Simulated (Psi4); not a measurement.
## SiHCl2: property calculation

SiHCl2, multiplicity 2, computed with KMLYP/6-31G**, UKS (Psi4 1.11).

The geometry comes from this level: PBE0-D4/def2-TZVP.

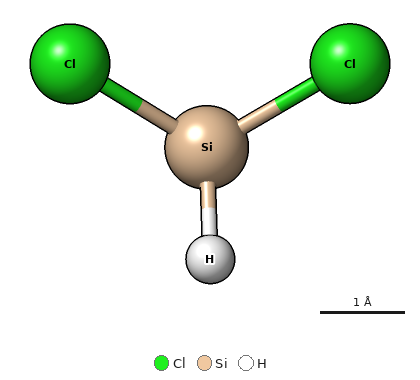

**Figure 1.** The structure as given in the input (ball-and-stick view, seen on its broad side).

### The input (cl2hsi.json)
```
{
 "schema_name": "qcschema_input",
 "schema_version": 1,
 "molecule": {
  "schema_name": "qcschema_molecule",
  "schema_version": 2,
  "symbols": ["Cl", "Si", "Cl", "H"],
  "geometry": [-3.11162304, 0.3359933, 1.68072242, 0.35451262, -0.78272456, 0.37794522, 0.47413228, -0.53157996, -3.4803086, 2.2831671, 0.97831121, 1.42182994],
  "molecular_charge": 0,
  "molecular_multiplicity": 2,
  "fix_symmetry": "c1"
 },
 "driver": "energy",
 "model": {
  "method": "kmlyp",
  "basis": "6-31G**"
 },
 "keywords": {
  "reference": "uks",
  "scf_type": "cd",
  "dft_nuclear_scheme": "becke",
  "scf_properties": ["MULTIPOLE(3)", "NO_OCCUPATIONS", "DIPOLE"]
 }
}
```

Launch command:
```bash
psi4 --qcschema cl2hsi.json -n 1 --memory 1600MB
```

### Output
```
Psi4 1.11 release

   => Loading Basis Set <=

    Name: 6-31G**
    Role: ORBITAL
    Keyword: BASIS

         ---------------------------------------------------------
                                   SCF
                              UKS Reference
                        1 Threads,   1525 MiB Core
         ---------------------------------------------------------

  ==> Geometry <==

    Molecular point group: c1
    Full point group: C1

    Geometry (in Bohr), charge = 0, multiplicity = 2:

       Center              X                  Y                   Z               Mass
    ------------   -----------------  -----------------  -----------------  -----------------
         CL          -2.302799423630     0.616533259746     2.195496962988    34.968852682000
         SI           1.163336236370    -0.502184600254     0.892719762988    27.976926534650
         CL           1.282955896370    -0.251040000254    -2.965534057012    34.968852682000
         H            3.091990716370     1.258851169746     1.936604482988     1.007825032230

  Running in c1 symmetry.

  Rotational constants: A =      0.53220  B =      0.08494  C =      0.07416 [cm^-1]
  Rotational constants: A =  15954.95698  B =   2546.31484  C =   2223.34049 [MHz]
  Nuclear repulsion =  179.837223329013995

  Charge       = 0
  Multiplicity = 2
  Electrons    = 49
  Nalpha       = 25
  Nbeta        = 24

  ==> Algorithm <==

  SCF Algorithm Type is CD.
  DIIS enabled.
  MOM disabled.
  Fractional occupation disabled.
  Guess Type is SAD.
  Energy threshold   = 1.00e-06
  Density threshold  = 1.00e-06
  Integral threshold = 1.00e-12

  ==> Primary Basis <==

  Basis Set: 6-31G**
    Blend: 6-31G**
    Number of shells: 27
    Number of basis functions: 62
    Number of Cartesian functions: 62
    Spherical Harmonics?: false
    Max angular momentum: 2

  ==> DFT Potential <==

   => LibXC <=

    Version 7.1.2

   => Composite Functional: KMLYP <=

    KMLYP Hyb-GGA Exchange-Correlation Functional

    Deriv               =              1
    GGA                 =           TRUE
    Meta                =          FALSE

    Exchange Hybrid     =           TRUE
    MP2 Hybrid          =          FALSE

   => Exchange Functionals <=

    0.4430   Slater exchange

   => Exact (HF) Exchange <=

    0.5570               HF

   => Correlation Functionals <=

    0.5520   Vosko, Wilk & Nusair (VWN5_RPA)
    0.4480   Lee, Yang & Parr

   => LibXC Density Thresholds  <==

    XC_HYB_GGA_XC_KMLYP:  1.00E-15

   => Molecular Quadrature <=

    Radial Scheme          =       TREUTLER
    Pruning Scheme         =           NONE
    Nuclear Scheme         =          BECKE

    Blocking Scheme        =         OCTREE
    BS radius alpha        =              1
    Pruning alpha          =              1
    Radial Points          =             75
    Spherical Points       =            302
    Total Points           =          85008
    Total Blocks           =            703
    Max Points             =            256
    Max Functions          =             60
    Weights Tolerance      =       1.00E-15

  ==> Integral Setup <==

  ==> CDJK: Cholesky-decomposed J/K Matrices <==

    J tasked:                     Yes
    K tasked:                     Yes
    wK tasked:                     No
    Integrals threads:              1
    Memory [MiB]:                1021
    Algorithm:                   Core
    Integral Cache:              NONE
    Schwarz Cutoff:             1E-12
    Cholesky tolerance:      1.00E-04
    No. Cholesky vectors:         273

  Cached 100.0% of DFT collocation blocks in 0.120 [GiB].

  Minimum eigenvalue in the overlap matrix is 9.1236347442E-03.
  Reciprocal condition number of the overlap matrix is 1.7598292099E-03.
    Using symmetric orthogonalization.

  ==> Pre-Iterations <==

  SCF Guess: Superposition of Atomic Densities via on-the-fly atomic UHF (no occupation information).

   -------------------------
    Irrep   Nso     Nmo
   -------------------------
     A         62      62
   -------------------------
    Total      62      62
   -------------------------

  ==> Iterations <==

                        Total Energy        Delta E     RMS |[F,P]|

   @UKS iter SAD: -1209.21948297649010   -1.20922e+03   0.00000e+00
   @UKS iter   1: -1209.38668107382296   -1.67198e-01   3.02543e-03 DIIS/ADIIS
   @UKS iter   2: -1209.40059304949887   -1.39120e-02   1.84268e-03 DIIS/ADIIS
   @UKS iter   3: -1209.40789428819653   -7.30124e-03   2.80472e-04 DIIS/ADIIS
   @UKS iter   4: -1209.40814026038629   -2.45972e-04   8.77118e-05 DIIS
   @UKS iter   5: -1209.40817303511130   -3.27747e-05   2.03005e-05 DIIS
   @UKS iter   6: -1209.40817556988122   -2.53477e-06   5.53193e-06 DIIS
   @UKS iter   7: -1209.40817586104436   -2.91163e-07   1.47605e-06 DIIS
   @UKS iter   8: -1209.40817587478386   -1.37395e-08   4.10733e-07 DIIS
  Energy and wave function converged.

  ==> Post-Iterations <==

   Electrons on quadrature grid:
      Nalpha   =   25.0000368370 ; deviation = 3.684e-05
      Nbeta    =   24.0000233876 ; deviation = 2.339e-05
      Ntotal   =   49.0000602246 ; deviation = 6.022e-05

   @Spin Contamination Metric:   2.054231367E-03
   @S^2 Expected:                7.500000000E-01
   @S^2 Observed:                7.520542314E-01
   @S   Expected:                5.000000000E-01
   @S   Observed:                5.000000000E-01

    Orbital Energies [Eh]
    ---------------------

    Alpha Occupied:

       1A   -102.878263     2A   -102.878253     3A    -67.288128
       4A     -9.978202     5A     -9.978191     6A     -7.621980
       7A     -7.621964     8A     -7.617228     9A     -7.617216
      10A     -7.616402    11A     -7.616388    12A     -5.761356
      13A     -4.019491    14A     -4.015954    15A     -4.013793
      16A     -1.013174    17A     -0.986616    18A     -0.658423
      19A     -0.517152    20A     -0.516428    21A     -0.475292
      22A     -0.439487    23A     -0.432866    24A     -0.424109
      25A     -0.314389

    Alpha Virtual:

      26A      0.022448    27A      0.023494    28A      0.106057
      29A      0.173395    30A      0.234148    31A      0.247284
      32A      0.249142    33A      0.418778    34A      0.430215
      35A      0.463695    36A      0.480450    37A      0.538655
      38A      0.556627    39A      0.566173    40A      0.569446
      41A      0.596146    42A      0.606964    43A      0.694286
      44A      0.728185    45A      0.772127    46A      0.942386
      47A      0.945742    48A      0.950045    49A      0.951467
      50A      0.964238    51A      1.008732    52A      1.029578
      53A      1.088065    54A      1.134960    55A      1.339308
      56A      1.395240    57A      2.187529    58A      2.192718
      59A      2.707982    60A      3.054307    61A      4.404782
      62A      4.414544

    Beta Occupied:

       1A   -102.877248     2A   -102.877238     3A    -67.283467
       4A     -9.977166     5A     -9.977154     6A     -7.620052
       7A     -7.620036     8A     -7.615855     9A     -7.615839
      10A     -7.615009    11A     -7.614997    12A     -5.754678
      13A     -4.012725    14A     -4.010981    15A     -4.005444
      16A     -1.005779    17A     -0.979912    18A     -0.633832
      19A     -0.508212    20A     -0.504085    21A     -0.456644
      22A     -0.429020    23A     -0.426057    24A     -0.421952

    Beta Virtual:

      25A     -0.100683    26A      0.036785    27A      0.038275
      28A      0.123011    29A      0.179528    30A      0.240640
      31A      0.255103    32A      0.271645    33A      0.423371
      34A      0.435917    35A      0.471432    36A      0.493956
      37A      0.545702    38A      0.564626    39A      0.571145
      40A      0.578927    41A      0.610434    42A      0.620702
      43A      0.716343    44A      0.738747    45A      0.779579
      46A      0.947051    47A      0.949826    48A      0.955478
      49A      0.955792    50A      0.969129    51A      1.015449
      52A      1.040396    53A      1.093531    54A      1.149454
      55A      1.347778    56A      1.400083    57A      2.200389
      58A      2.204382    59A      2.718311    60A      3.064178
      61A      4.406799    62A      4.416539

    Final Occupation by Irrep:
              A
    DOCC [    24 ]
    SOCC [     1 ]
    NA   [    25 ]
    NB   [    24 ]

  @UKS Final Energy: -1209.40817587478386

   => Energetics <=

    Nuclear Repulsion Energy =            179.8372233290139945
    One-Electron Energy =               -2030.5709573310809901
    Two-Electron Energy =                 675.8284372483250309
    DFT Exchange-Correlation Energy =     -34.5028791210417580
    Empirical Dispersion Energy =           0.0000000000000000
    VV10 Nonlocal Energy =                  0.0000000000000000
    Total Energy =                      -1209.4081758747836375

  UHF NO Occupations:
  HONO-2 :   23  A 1.9998593
  HONO-1 :   24  A 1.9993299
  HONO-0 :   25  A 1.0000000
  LUNO+0 :   26  A 0.0006701
  LUNO+1 :   27  A 0.0001407
  LUNO+2 :   28  A 0.0001339
  LUNO+3 :   29  A 0.0000340

Computation Completed

Properties will be evaluated at   0.000000,   0.000000,   0.000000 [a0]

Properties computed using the SCF density matrix

 Multipole Moments:

 ------------------------------------------------------------------------------------
     Multipole            Electronic (a.u.)      Nuclear  (a.u.)        Total (a.u.)
 ------------------------------------------------------------------------------------

 L = 1.  Multiply by 2.5417464519 to convert [e a0] to [Debye]
 Dipole X            :         -1.5314286            2.0413581            0.5099295
 Dipole Y            :         -0.5926487            0.4416522           -0.1509965
 Dipole Z            :         -0.9642181            1.3440506            0.3798325
 Magnitude           :                                                    0.6535294

 L = 2.  Multiply by 1.3450342976 to convert [e a0^2] to [Debye ang]
 Quadrupole XX       :       -175.4051716          146.6379607          -28.7672110
 Quadrupole XY       :         33.9523723          -33.8976141            0.0547582
 Quadrupole XZ       :        131.7533053         -130.1000267            1.6532786
 Quadrupole YY       :        -41.2647674           12.6486413          -28.6161261
 Quadrupole YZ       :        -32.2183275           31.8286529           -0.3896746
 Quadrupole ZZ       :       -276.3018533          246.3559027          -29.9459506
 Traceless XX        :        -11.0812409           11.4237925            0.3425516
 Traceless YY        :        123.0591634         -122.5655269            0.4936365
 Traceless ZZ        :       -111.9779225          111.1417344           -0.8361881

 L = 3.  Multiply by 0.7117614979 to convert [e a0^3] to [Debye ang^2]
 Octupole XXX        :        112.1631529         -120.0937081           -7.9305552
 Octupole XXY        :        -50.5747644           51.0756676            0.5009032
 Octupole XXZ        :       -151.1876770          150.3706192           -0.8170578
 Octupole XYY        :          1.3833564           -4.4987810           -3.1154246
 Octupole XYZ        :         36.2521419          -36.5165719           -0.2644300
 Octupole XZZ        :        -29.8922058           27.6843949           -2.2078109
 Octupole YYY        :         -2.0308764            3.9369088            1.9060324
 Octupole YYZ        :        -19.4451172           17.2308192           -2.2142979
 Octupole YZZ        :        -11.5398305           12.1074797            0.5676493
 Octupole ZZZ        :        239.5570963         -246.2310038           -6.6739075

 ------------------------------------------------------------------------------------

 Multipole Moments:

 ------------------------------------------------------------------------------------
     Multipole            Electronic (a.u.)      Nuclear  (a.u.)        Total (a.u.)
 ------------------------------------------------------------------------------------

 L = 1.  Multiply by 2.5417464519 to convert [e a0] to [Debye]
 Dipole X            :         -1.5314286            2.0413581            0.5099295
 Dipole Y            :         -0.5926487            0.4416522           -0.1509965
 Dipole Z            :         -0.9642181            1.3440506            0.3798325
 Magnitude           :                                                    0.6535294

 ------------------------------------------------------------------------------------
  Natural Orbital Occupations:

  Alpha Occupations:
  HONO-2 :   23  A    1.000
  HONO-1 :   24  A    1.000
  HONO-0 :   25  A    1.000
  LUNO+0 :   26  A    0.000
  LUNO+1 :   27  A    0.000
  LUNO+2 :   28  A    0.000
  LUNO+3 :   29  A    0.000

  Beta Occupations:
  HONO-2 :   22  A    1.000
  HONO-1 :   23  A    1.000
  HONO-0 :   24  A    1.000
  LUNO+0 :   25  A    0.000
  LUNO+1 :   26  A    0.000
  LUNO+2 :   27  A    0.000
  LUNO+3 :   28  A    0.000

  Total Occupations:
  HONO-2 :   22  A    2.000
  HONO-1 :   23  A    2.000
  HONO-0 :   24  A    2.000
  LUNO+0 :   25  A    1.000
  LUNO+1 :   26  A    0.000
  LUNO+2 :   27  A    0.000
  LUNO+3 :   28  A    0.000

	total time  =          4 seconds =       0.07 minutes

    Psi4 run time: 0:00:04.27
```

### File result.json
```
{
 "driver": "energy",
 "model": {
  "method": "kmlyp",
  "basis": "6-31G**"
 },
 "success": true,
 "return_result": -1209.4081758747839,
 "properties": {
  "calcinfo_nbasis": 62,
  "calcinfo_nmo": 62,
  "calcinfo_nalpha": 25,
  "calcinfo_nbeta": 24,
  "calcinfo_natom": 4,
  "nuclear_repulsion_energy": 179.837223329014,
  "return_energy": -1209.4081758747839,
  "scf_one_electron_energy": -2030.570957331081,
  "scf_two_electron_energy": 675.828437248325,
  "scf_xc_energy": -34.50287912104176,
  "scf_dipole_moment": [0.5099294532775969, -0.1509965134500575, 0.3798324864973184],
  "scf_total_energy": -1209.4081758747839,
  "scf_iterations": 8
 }
}
```

### Key numbers

| quantity | value |
| --- | --- |
| outcome | converged |
| total energy | −1209.408176 hartree |
| basis functions | 62 |
| ⟨S²⟩ | 0.752 |
| dipole moment | 1.66 D |
| hardware | 1 thread of Intel Xeon @ 3.00GHz (Skylake/Cascade Lake), 64 GiB of memory available, shared host |
| wall time | 5.7 s |
| peak memory | 0.34 GiB |

### Remarks

Settings chosen away from the usual ones: dft_nuclear_scheme set to becke.
